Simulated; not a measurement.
# CaOs4: what a guessed cell relaxes into

The task: take a trial cell of CaOs4 to zero force and stress.

Program: an electronic-structure code. Level of theory: DFT PBE, scalar-relativistic, plane waves, PAW. These are calculated values, not measurements.

### Step 1. The system as given

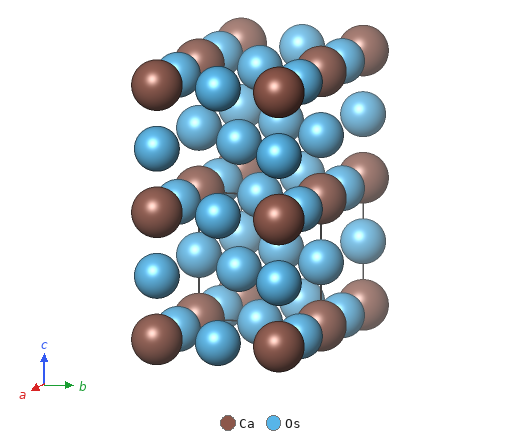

The starting structure, seen slightly off an axis (calcium brown, osmium blue). 2×1×2 cells are drawn. Atoms on the faces are drawn again on the opposite ones.

As a file:

```
CELL_PARAMETERS angstrom
4.39735 0.00000 0.00000
0.00000 4.39735 0.00000
0.00000 0.00000 4.39735
ATOMIC_POSITIONS crystal
Ca 0.00000 0.00000 0.00000
Os 0.50000 0.00000 0.00000
Os 0.00000 0.50000 0.00000
Os 0.00000 0.00000 0.50000
Os 0.50000 0.50000 0.50000
```

The cell is invented: random cell by space group and Wyckoff sites (Pm-3m, No. 221). Its size is a rough estimate.

### Step 2. Probe: one point on a coarse mesh

Contents of input.yaml:

```yaml
crystal:
  lattice:
    - [4.39734662, 0.0, 0.0]
    - [0.0, 4.39734662, 0.0]
    - [0.0, 0.0, 4.39734662]
  atoms:
    - { symbol: Ca, position: [0.0, 0.0, 0.0] }
    - { symbol: Os, position: [0.5, 0.0, 0.0] }
    - { symbol: Os, position: [0.0, 0.5, 0.0] }
    - { symbol: Os, position: [0.0, 0.0, 0.5] }
    - { symbol: Os, position: [0.5, 0.5, 0.5] }
basis:
  ecutwfc: 420
kpoints:
  mp_grid: { grid: [4, 4, 4] }
hamiltonian:
  xc: pbe
scf:
  occupations: { method: gaussian, width: 0.1 }
  lower_state_search: "off"
output:
  forces: true
  stress: true
  eigenvalues: true
```

Started as:

```sh
$ dft run input.yaml --threads 1 --pin off --max-ram 2048MiB --backend cpu --events-out ev --progress --plain --runs-dir out
```

Standard output (excerpt; [...] marks lines left out):

```text
[...]
SCF converged after 8 iterations
Free energy (F): -47337.760893 eV
[...]
E sigma→0 (E₀):  -47337.739794 eV
Entropy (-TS):   -0.042197 eV (-8.439 meV/atom)
Fermi energy:    18.637673 eV
[...]
--- Forces (eV/Å), atoms counted from 1 ---
  atom   1  Ca    -0.00000000     0.00000000     0.00000000
  atom   2  Os     0.00000000    -0.00000000    -0.00000000
  atom   3  Os     0.00000000     0.00000000     0.00000000
  atom   4  Os     0.00000000     0.00000000     0.00000000
  atom   5  Os     0.00000000     0.00000000     0.00000000
[...]
--- Stress (GPa, compression-positive) ---
        9.279801      -0.000000      -0.000000
        0.000000       9.279801       0.000000
        0.000000       0.000000       9.279801
  P = ⅓ Tr σ = 9.2798 GPa (92.798 kbar)
--- Band table (eV; the first three rows and the last of 10) ---
[...]
```

It took 1.5 s on 1 thread of Intel Xeon Platinum 8488C (Sapphire Rapids), shared host; peak memory 0.4 GiB.

Read-out: pressure 9.3 GPa, largest force 0.00 eV/Å, gap on this mesh none (metal). A cheap, loose relaxation comes first.

### Step 3. Rough relaxation on the coarse mesh

input.yaml, as its differences from that of step 2:

```diff
@@ -24 +24,6 @@
   eigenvalues: true
+relax:
+  adjacent_minimum: "off"
+  f_tol: 0.04
+  max_steps: 70
+  cell: { stress_tol: 0.4 }
```

Started as:

```sh
$ dft run input.yaml --threads 1 --pin off --max-ram 2048MiB --backend cpu --events-out ev --progress --plain --runs-dir out
```

Standard output:

```text
Warning: RAYON_NUM_THREADS=1 ignored (pool sized by the plan → 1); use --threads N
Engine: dft, x86_64-unknown-linux-gnu
Pseudopotentials: kind: paw
Pseudopotential: Ca, paw, valence charge 10, recommended cutoff 420 eV (normal), Ca.paw
Pseudopotential: Os, paw, valence charge 16, recommended cutoff 420 eV (normal), Os.paw
Functional definition: PBE
  parameter kappa = 0.804
  parameter beta = 0.06672455060314922
  exchange = pbe_x(kappa = kappa, mu = beta*pi^2/3)
  correlation = pbe_c(beta = beta)
Crystal: 5 atoms, lattice volume = 85.030 Å³
Basis set: ecut = 420 eV, 1647 PW (Γ), exchange–correlation on 60×60×60 points (8 copies of the dense FFT grid, shifted against one another)
Bands: 45, of which v1, the nominal top of the filled ones, is band 37 counted from 1 (36 counted from 0)
Symmetry: 48 space group operations
Space group: Pm-3m (ITA 221), of the structure as read, at distance tolerance 4.4e-5 Å
k-points: 10 of 64
Non-local potential: Ca, projectors of the file, l = 0: 3, l = 1: 2, l = 2: 2
Non-local potential: Os, projectors of the file, l = 0: 3, l = 1: 2, l = 2: 2, l = 3: 1
PAW form: soft (Blöchl's): semilocal exchange-correlation on the pseudo side does not see the compensation charge
PAW one-centre angular grid: Ca, 110 points (default); XC on 64 Gauss nodes
PAW one-centre angular grid: Os, 590 points (default); XC on 64 Gauss nodes
Initial density: superposition of atomic densities (neutral atoms: chi_scale 0, normalization atom), corrected by the library's trained network
Initial wavefunctions: pseudopotential atomic-orbital guess
Functional: x = pbe(κ = 0.804, μ = 0.2195149727645171), c = pbe(β = 0.06672455060314922)
SCF iter   1: F=—  HF=-47338.593580 eV  |F-HF|=—  |Δ(HF+E_count)|=         —  Δρ=7.11e-2  dr2=1.15e1  ethr=1.77e-3  ⟨swp⟩=6.1  Hψ=1671  notcnv=0
preconditioner: auto → Resta (q_TF=auto, 2.666 Å⁻¹)  ε∞=13.7  [insulator: Δε(μ)=0.143 eV  Ē_g=7.138 eV  σ=0.100 eV  W_gap=0.68  n_scr=26 (ndim 8)  ℏωp=25.5 eV  f_vac=0.000  D(μ)=3.25/eV (n_scr^D=26)  ε∞_Penn≈13.7]
SCF iter   2: F=—  HF=-47337.869217 eV  |F-HF|=—  |Δ(HF+E_count)|=   7.24e-1  Δρ=2.56e-2  dr2=1.54e0  ethr=1.77e-3  ⟨swp⟩=2.0  Hψ=609  notcnv=0  defer=11
SCF iter   3: F=—  HF=-47337.762035 eV  |F-HF|=—  |Δ(HF+E_count)|=   1.07e-1  Δρ=4.83e-3  dr2=8.24e-3  ethr=1.77e-3  ⟨swp⟩=1.3  Hψ=443  notcnv=0  defer=11
SCF iter   4: F=—  HF=-47337.761515 eV  |F-HF|=—  |Δ(HF+E_count)|=   5.20e-4  Δρ=1.29e-3  dr2=2.87e-3  ethr=1.11e-5  ⟨swp⟩=2.0  Hψ=674  notcnv=0  defer=12
SCF iter   5: F=—  HF=-47337.761285 eV  |F-HF|=—  |Δ(HF+E_count)|=   2.30e-4  Δρ=1.79e-4  dr2=2.21e-5  ethr=3.87e-6  ⟨swp⟩=1.1  Hψ=436  notcnv=0  defer=12
SCF iter   6: F=—  HF=-47337.760892 eV  |F-HF|=—  |Δ(HF+E_count)|=   3.93e-4  Δρ=5.85e-5  dr2=1.68e-6  ethr=2.99e-8  ⟨swp⟩=2.1  Hψ=626  notcnv=0  defer=12
SCF iter   7: F=—  HF=-47337.760893 eV  |F-HF|=—  |Δ(HF+E_count)|=   3.86e-7  Δρ=1.28e-5  dr2=1.26e-7  ethr=2.27e-9  ⟨swp⟩=2.1  Hψ=613  notcnv=0  defer=12
SCF iter   8: F=-47337.760893 eV  HF=-47337.760893 eV  |F-HF|=6.42e-9  |Δ(HF+E_count)|=   1.80e-9  Δρ=3.56e-6  dr2=1.07e-8  ethr=1.35e-10  ⟨swp⟩=8.7  Hψ=1528  notcnv=0
SCF 1 converged in 8 iterations: F = -47337.760893 eV  dr2 = 1.07e-8
relax step   1: F+E_penalty+E_count = -47337.76089275 eV  Δ(F+E_penalty+E_count) = +0.000e0 eV  max|allowed force component| = 5.022e-29 eV/Å  Δτ_max = 0.0000 Å  P = +9.280 GPa  Ω = 85.030 Å³  (8 SCF iters, dr2 threshold 1.00e-7 eV, accepted)
Crystal: 5 atoms, lattice volume = 90.821 Å³
Basis set: ecut = 420 eV, 1791 PW (Γ), exchange–correlation on 60×60×60 points (8 copies of the dense FFT grid, shifted against one another)
Initial density: handed on by an earlier stage of this run
Initial wavefunctions: those handed on with the density
iter 1 solved again at ethr=1.58e-3 eV; its pass at ethr=3.10e-3 eV (dr2=1.17e0 eV) is discarded
SCF iter   1: F=—  HF=-47337.990737 eV  |F-HF|=—  |Δ(HF+E_count)|=         —  Δρ=2.02e-2  dr2=1.17e0  ethr=1.58e-3  ⟨swp⟩=1.0  Hψ=1885  notcnv=0
preconditioner: auto → Resta (q_TF=auto, 2.637 Å⁻¹)  ε∞=14.4  [insulator: Δε(μ)=0.289 eV  Ē_g=6.720 eV  σ=0.100 eV  W_gap=0.51  n_scr=26 (ndim 8)  ℏωp=24.6 eV  f_vac=0.000  D(μ)=11.19/eV (n_scr^D=170)  ε∞_Penn≈14.4]
SCF iter   2: F=—  HF=-47337.915679 eV  |F-HF|=—  |Δ(HF+E_count)|=   7.51e-2  Δρ=9.86e-3  dr2=3.09e-1  ethr=1.58e-3  ⟨swp⟩=1.7  Hψ=457  notcnv=0
preconditioner: auto → Kerker (q_TF=auto, 2.637 Å⁻¹)  [metal: Δε(μ)=0.026 eV  Ē_g=6.754 eV  σ=0.100 eV  W_gap=0.15  n_scr=26 (ndim 8)  ℏωp=24.6 eV  f_vac=0.000  D(μ)=10.50/eV (n_scr^D=146)]
SCF iter   3: F=—  HF=-47337.889839 eV  |F-HF|=—  |Δ(HF+E_count)|=   2.58e-2  Δρ=1.64e-3  dr2=5.00e-3  ethr=4.18e-4  ⟨swp⟩=1.4  Hψ=456  notcnv=0
SCF iter   4: F=—  HF=-47337.889433 eV  |F-HF|=—  |Δ(HF+E_count)|=   4.06e-4  Δρ=4.40e-4  dr2=1.24e-4  ethr=6.75e-6  ⟨swp⟩=1.9  Hψ=588  notcnv=0  defer=1
SCF iter   5: F=—  HF=-47337.889080 eV  |F-HF|=—  |Δ(HF+E_count)|=   3.53e-4  Δρ=8.15e-5  dr2=6.40e-6  ethr=1.67e-7  ⟨swp⟩=2.0  Hψ=571  notcnv=0  defer=1
SCF iter   6: F=-47337.889081 eV  HF=-47337.889081 eV  |F-HF|=3.17e-8  |Δ(HF+E_count)|=   9.39e-7  Δρ=1.86e-5  dr2=3.89e-7  ethr=6.76e-10  ⟨swp⟩=6.9  Hψ=1750  notcnv=0
SCF 2 converged in 6 iterations: F = -47337.889081 eV  dr2 = 3.89e-7
relax step   2: F+E_penalty+E_count = -47337.88908116 eV  Δ(F+E_penalty+E_count) = -1.282e-1 eV  max|allowed force component| = 3.103e-30 eV/Å  Δτ_max = 0.0000 Å  P = -1.378 GPa  Ω = 90.821 Å³  energy of the carried Pulay correction = -1.702e-3 eV  (6 SCF iters, dr2 threshold 5.00e-7 eV, accepted)
Crystal: 5 atoms, lattice volume = 90.028 Å³
iter 1 solved again at ethr=2.70e-5 eV; its pass at ethr=3.10e-3 eV (dr2=2.00e-2 eV) is discarded
SCF iter   1: F=—  HF=-47337.895180 eV  |F-HF|=—  |Δ(HF+E_count)|=         —  Δρ=2.63e-3  dr2=2.01e-2  ethr=2.70e-5  ⟨swp⟩=1.1  Hψ=1453  notcnv=0
preconditioner: auto → Kerker (q_TF=auto, 2.641 Å⁻¹)  [metal: Δε(μ)=0.048 eV  Ē_g=6.838 eV  σ=0.100 eV  W_gap=0.27  n_scr=26 (ndim 8)  ℏωp=24.8 eV  f_vac=0.000  D(μ)=9.02/eV (n_scr^D=122)]
SCF iter   2: F=—  HF=-47337.894058 eV  |F-HF|=—  |Δ(HF+E_count)|=   1.12e-3  Δρ=1.39e-3  dr2=6.14e-3  ethr=2.70e-5  ⟨swp⟩=1.0  Hψ=450  notcnv=0
SCF iter   3: F=—  HF=-47337.893542 eV  |F-HF|=—  |Δ(HF+E_count)|=   5.16e-4  Δρ=2.41e-4  dr2=1.04e-4  ethr=8.29e-6  ⟨swp⟩=1.1  Hψ=453  notcnv=0
SCF iter   4: F=—  HF=-47337.893152 eV  |F-HF|=—  |Δ(HF+E_count)|=   3.91e-4  Δρ=5.33e-5  dr2=2.41e-6  ethr=1.41e-7  ⟨swp⟩=2.1  Hψ=568  notcnv=0
iter 5 did not close the SCF: its close was put off for the readings that it lacked (scf_convergence_deferred on its scf_iter line)
SCF iter   5: F=-47337.893151 eV  HF=-47337.893151 eV  |F-HF|=6.81e-8  |Δ(HF+E_count)|=   1.32e-7  Δρ=1.49e-5  dr2=2.28e-7  ethr=3.25e-9  ⟨swp⟩=2.0  Hψ=598  notcnv=0
SCF iter   6: F=-47337.893151 eV  HF=-47337.893151 eV  |F-HF|=9.53e-10  |Δ(HF+E_count)|=   1.46e-8  Δρ=2.82e-6  dr2=8.64e-9  ethr=3.08e-10  ⟨swp⟩=2.1  Hψ=1464  notcnv=0
the search or the solves at the SCF's close seem to have found levels that the self-consistency loop had missed (the run counts 1). By its estimate they hold under 1e-12 electrons; where the run keeps them, the occupations were computed again with them
SCF 3 converged in 6 iterations: F = -47337.893151 eV  dr2 = 8.64e-9
relax step   3: F+E_penalty+E_count = -47337.89315142 eV  Δ(F+E_penalty+E_count) = -4.070e-3 eV  max|allowed force component| = 1.951e-28 eV/Å  Δτ_max = 0.0000 Å  P = -0.163 GPa  Ω = 90.028 Å³  energy of the carried Pulay correction = -1.475e-3 eV  (6 SCF iters, dr2 threshold 5.00e-7 eV, accepted)
Initial wavefunctions: pseudopotential atomic-orbital guess (no wavefunctions were taken with the density)
iter 1 solved again at ethr=4.01e-7 eV; its pass at ethr=3.10e-3 eV (dr2=2.97e-4 eV) is discarded
SCF iter   1: F=—  HF=-47337.894080 eV  |F-HF|=—  |Δ(HF+E_count)|=         —  Δρ=5.09e-4  dr2=6.26e-6  ethr=4.01e-7  ⟨swp⟩=3.0  Hψ=2728  notcnv=0
preconditioner: auto → Kerker (q_TF=auto, 2.641 Å⁻¹)  [metal: Δε(μ)=0.045 eV  Ē_g=6.827 eV  σ=0.100 eV  W_gap=0.25  n_scr=26 (ndim 8)  ℏωp=24.8 eV  f_vac=0.000  D(μ)=9.21/eV (n_scr^D=122)]
SCF iter   2: F=—  HF=-47337.894231 eV  |F-HF|=—  |Δ(HF+E_count)|=   1.51e-4  Δρ=2.59e-4  dr2=1.61e-6  ethr=8.45e-9  ⟨swp⟩=2.0  Hψ=619  notcnv=0
SCF iter   3: F=—  HF=-47337.894414 eV  |F-HF|=—  |Δ(HF+E_count)|=   1.83e-4  Δρ=6.11e-6  dr2=9.42e-9  ethr=2.18e-9  ⟨swp⟩=1.0  Hψ=450  notcnv=0
iter 4 did not close the SCF: its close was put off for the readings that it lacked (scf_convergence_deferred on its scf_iter line)
SCF iter   4: F=-47337.894414 eV  HF=-47337.894414 eV  |F-HF|=5.97e-10  |Δ(HF+E_count)|=   4.19e-8  Δρ=1.76e-6  dr2=8.73e-10  ethr=1.27e-11  ⟨swp⟩=2.0  Hψ=816  notcnv=0
iter 5 did not close the SCF: its close was put off for the readings that it lacked (scf_convergence_deferred on its scf_iter line)
SCF iter   5: F=-47337.894414 eV  HF=-47337.894414 eV  |F-HF|=0.00e0  |Δ(HF+E_count)|=  7.71e-10  Δρ=3.92e-7  dr2=7.44e-11  ethr=1.18e-12  ⟨swp⟩=1.4  Hψ=456  notcnv=0
SCF iter   6: F=-47337.894414 eV  HF=-47337.894414 eV  |F-HF|=1.46e-11  |Δ(HF+E_count)|=  2.91e-11  Δρ=7.91e-8  dr2=6.03e-12  ethr=1.00e-12  ⟨swp⟩=2.0  Hψ=1095  notcnv=0
SCF 4 converged in 6 iterations: F = -47337.894414 eV  dr2 = 6.03e-12
relax step   4: F+E_penalty+E_count = -47337.89441375 eV  Δ(F+E_penalty+E_count) = -1.262e-3 eV  max|allowed force component| = 7.941e-29 eV/Å  Δτ_max = 0.0000 Å  P = -0.171 GPa  Ω = 90.028 Å³  stress off target by 1.71e-1 GPa  SCF on the basis re-selected at this cell (its energy is not comparable with the rows above)  (6 SCF iters)
basis re-selected at this cell: Δ(F+E_penalty+E_count) = -1.262e-3 eV, ΔP = -0.008 GPa vs the last step (what re-selecting the basis moved, of the pressure what is left beyond the Pulay correction that the steps carried, after the strain that the cell walked since its last selection, with what the two solves' SCF thresholds leave and, on support functions, any second-order correction that the steps lacked; it is no measure of the basis error at this ecutwfc). This SCF's stress stands 1.71e-1 GPa from its target on what of the cell is left free (relax.cell.stress_tol is 4.00e-1 GPa) and its largest allowed force component is 7.94e-29 eV/Å (relax.f_tol is 4.00e-2 eV/Å): within both
SCF converged after 6 iterations
Free energy (F): -47337.894414 eV
Harris-Foulkes:  -47337.894414 eV  (|F-HF|=1.46e-11)
Internal energy: -47337.848342 eV  (E = F + TS)
E sigma→0 (E₀):  -47337.871378 eV
Entropy (-TS):   -0.046072 eV (-9.214 meV/atom)
Fermi energy:    17.307886 eV
--- Per-component energies (eV) ---
  E_band       = -781.003768
  E_kinetic    = 2548.267207
  E_local      = -5377.363608  (includes V_loc(G=0)·N_el)
  E_nonlocal   = 57.948466
  E_hartree    = 2098.296566
  E_xc         = -1199.549506
  E_vxc        = -1301.137295  (∫ρ·V_xc dr)
  E_paw        = -36907.429715  (= ΣΔE_a)
  E_vpaw       = -905.311492  (= ΣTr[D̂ρ^β])
  E_aug_tail   = -0.000252  (compensation charges beyond the density's cutoff)
  E_ewald      = -8558.017500
  E_smearing   = -0.046072  (= −TS)
  E_closure    = -0.000000  (closes the sum)
  Σ components = -47337.894414   (vs F -47337.894414, Δ=0.00e0)
--- Forces (eV/Å), atoms counted from 1 ---
  atom   1  Ca     0.00000000    -0.00000000    -0.00000000
  atom   2  Os    -0.00000000    -0.00000000     0.00000000
  atom   3  Os     0.00000000     0.00000000     0.00000000
  atom   4  Os     0.00000000     0.00000000     0.00000000
  atom   5  Os    -0.00000000    -0.00000000     0.00000000
  max |Σ_I F_I| component: 1.92e-28 eV/Å
--- Stress (GPa, compression-positive) ---
       -0.171101       0.000000      -0.000000
        0.000000      -0.171101       0.000000
       -0.000000       0.000000      -0.171101
  P = ⅓ Tr σ = -0.1711 GPa (-1.711 kbar)
--- Band table (eV; the first three rows and the last of 10) ---
  k-point 0: bands = ["-68.6949", "-68.6825", "-68.6825", "-68.6275", "-28.4207", "-28.4207", "-28.4207", "-28.0993", "-28.0993", "-28.0993", "-28.0714", "-28.0714", "-28.0714", "-27.9407", "-27.9407", "-27.9407", "-21.3666", "-2.5578", "-2.5578", "-2.5578", "10.0042", "12.1962", "12.1962", "12.1962", "12.9697", "12.9697", "14.1036", "14.1036", "15.0623", "15.0623", "15.0623", "15.0909", "17.6038", "17.6038", "17.9739", "17.9739", "17.9739", "18.0775", "18.5056", "18.5056", "18.5056", "19.1937", "19.1937", "19.1937", "21.4227"]
  k-point 1: bands = ["-68.6932", "-68.6841", "-68.6825", "-68.6276", "-28.4450", "-28.4153", "-28.4153", "-28.0981", "-28.0973", "-28.0973", "-28.0730", "-28.0730", "-28.0719", "-27.9549", "-27.9468", "-27.9468", "-21.2592", "-2.9536", "-2.5786", "-2.5786", "10.6174", "12.3617", "12.7006", "12.7006", "13.0834", "13.4169", "14.1351", "14.6568", "14.7646", "15.3812", "15.3812", "15.5913", "16.4020", "16.4020", "17.1699", "17.2851", "17.4254", "17.6132", "17.6132", "17.6569", "17.9750", "18.5104", "20.6491", "21.3164", "21.3164"]
  k-point 2: bands = ["-68.6904", "-68.6867", "-68.6825", "-68.6277", "-28.4707", "-28.4097", "-28.4097", "-28.0975", "-28.0975", "-28.0937", "-28.0724", "-28.0719", "-28.0719", "-27.9703", "-27.9534", "-27.9534", "-21.1511", "-3.3265", "-2.5992", "-2.5992", "11.9838", "12.2968", "12.5719", "13.5986", "13.5986", "14.1216", "14.1353", "14.4282", "14.8769", "14.9418", "14.9418", "15.5468", "16.2148", "16.2148", "16.3901", "16.5603", "16.5603", "16.5879", "17.5687", "17.9761", "18.1556", "18.5153", "20.1936", "22.6225", "23.4040"]
  k-point 9: bands = ["-68.6865", "-68.6865", "-68.6865", "-68.6279", "-28.7813", "-28.3019", "-28.3019", "-28.1690", "-28.1690", "-28.1690", "-28.0240", "-28.0240", "-28.0240", "-27.9410", "-27.9410", "-27.9410", "-20.7452", "-3.4086", "-3.4086", "-3.4086", "12.5252", "12.9456", "12.9456", "12.9456", "15.0249", "15.0249", "15.0249", "15.5665", "15.5665", "16.3610", "16.3610", "16.3610", "16.5925", "16.5925", "16.5925", "17.8258", "17.8258", "17.8258", "18.1955", "18.1955", "18.2363", "18.2363", "18.2363", "20.0184", "21.4559"]
--- Relaxed structure (3 steps of the walk, 3 accepted, 1 SCFs on fresh bases) ---
  F+E_penalty+E_count = -47337.89441375 eV   max|allowed force component| = 7.941e-29 eV/Å   (the final SCF, on the basis selected at the relaxed cell)
  cell:  # Å, volume = 90.0281 Å³
    - [4.481870424259915, 5.135813185032629e-34, 0.0]
    - [0.0, 4.481870424259915, 1.2839532962581572e-34]
    - [0.0, 1.2839532962581572e-34, 4.481870424259915]
  atoms:
    - { symbol: Ca, position: [5.839672908273067e-36, 4.927224016364169e-36, 9.124488919197724e-36] }
    - { symbol: Os, position: [0.49999999999999994, 4.9272240163624974e-36, 1.8248977838401424e-36] }
    - { symbol: Os, position: [5.839672908264042e-36, 0.49999999999999994, 3.649795567679951e-36] }
    - { symbol: Os, position: [5.839672908264095e-36, 5.839672908287391e-36, 0.49999999999999994] }
    - { symbol: Os, position: [0.49999999999999994, 0.49999999999999994, 0.49999999999999994] }
```

Wall time 6.6 s (1 thread of Intel Xeon Platinum 8488C (Sapphire Rapids), shared host); peak memory 0.42 GiB.

Relaxation path:

| step | energy from step 1 (eV/cell) | largest force component (eV/Å) | pressure (GPa) | volume (Å³) |
| --- | --- | --- | --- | --- |
| 1 | 0.0000 | 0.0000 | 9.28 | 85.03 |
| 2 | -0.1282 | 0.0000 | -1.38 | 90.82 |
| 3 | -0.1323 | 0.0000 | -0.16 | 90.03 |
| 4 | -0.1335 | 0.0000 | -0.17 | 90.03 |

Step 1 is the start. Step 4 repeats the geometry before it on a plane-wave basis chosen anew for that cell, so its energy need not be comparable with the rows above.

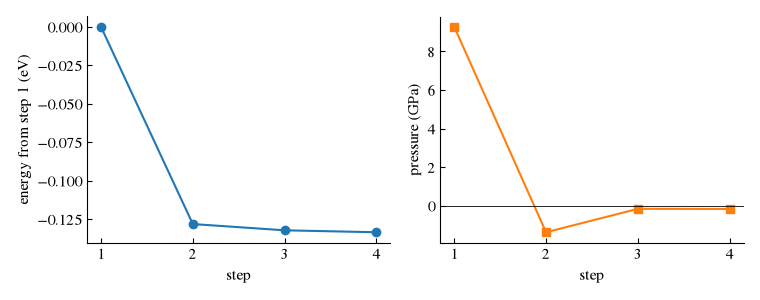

Energy and pressure along the relaxation.

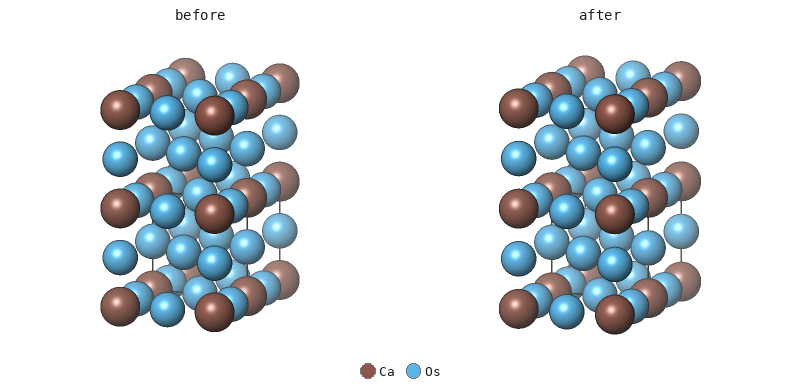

The structure before (left) and after (right) the relaxation, drawn at the same scale.

|  | before | after | change |
| --- | --- | --- | --- |
| a (Å) | 4.397 | 4.482 | +1.9 % |
| b (Å) | 4.397 | 4.482 | +1.9 % |
| c (Å) | 4.397 | 4.482 | +1.9 % |
| volume (Å³/atom) | 17.01 | 18.01 | +5.9 % |
| shortest distance (Å) | 2.199 | 2.241 | +1.9 % |
| space group (0.01 Å) | Pm-3m | Pm-3m | same |

The run keeps the 48 symmetry operations of the start, so it could not have lowered the symmetry.

[end of part 1 of 2]
